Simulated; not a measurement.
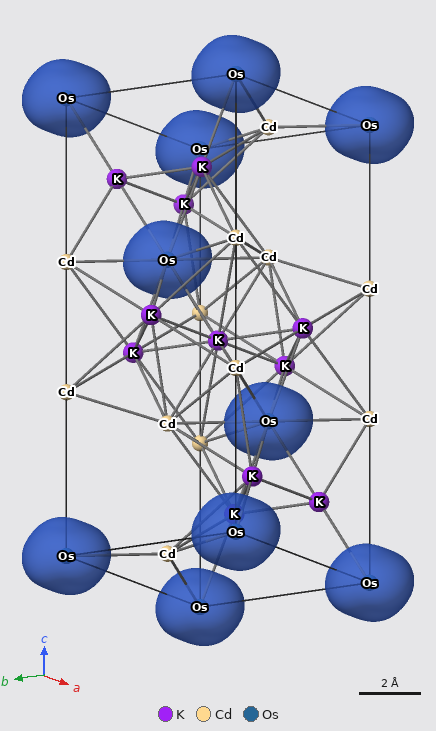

Figure 1: K3Cd2Os. Isosurface of the spin density at +0.01 e/Å³ (blue), seen at an oblique angle. Sticks mark near contacts.

Space group R-3m; a structure generated by program, which may or may not match a known phase; spin-polarised.

Method: DFT PBE, scalar-relativistic, plane waves, PAW.

The density is the valence pseudo-density of a PAW calculation; it isn't the true density close to the nuclei.

```
K Cd Os
1.0
     5.87564    0.00000    0.00000
    -2.93782    5.08845    0.00000
     0.00000    0.00000   16.67443
K Cd Os
9 6 3
Direct
  0.83333 0.66667 0.16667
  0.50000 0.00000 0.50000
  0.16667 0.33333 0.83333
  0.83333 0.16667 0.16667
  0.50000 0.50000 0.50000
  0.16667 0.83333 0.83333
  0.33333 0.16667 0.16667
  0.00000 0.50000 0.50000
  0.66667 0.83333 0.83333
  0.33333 0.66667 0.02443
  0.00000 0.00000 0.35776
  0.66667 0.33333 0.69109
  0.33333 0.66667 0.30891
  0.00000 0.00000 0.64224
  0.66667 0.33333 0.97557
  0.00000 0.00000 0.00000
  0.66667 0.33333 0.33333
  0.33333 0.66667 0.66667
```

Which atoms carry the moments, and with what signs?

The largest spin moments sit on Os: +0.5 μB (×3) in one cell of 18 atoms: parallel main moments, as they must be, since the calculation's own cell holds one magnetic site. The cell of the calculation (6 atoms) carries 0.5 μB of net spin moment.

The run behind this (6 atoms in its input, 3 SCF iterations) took 4.4 min (wall time) on one thread of Intel Xeon Platinum 8488C (Sapphire Rapids), with a peak memory of 2.2 GiB. The command was `dft run input.yaml --threads 1 --pin off --max-ram 2560MiB --backend cpu --events-out ev --progress --plain --runs-dir out`. The host was shared, and the program was a development build.
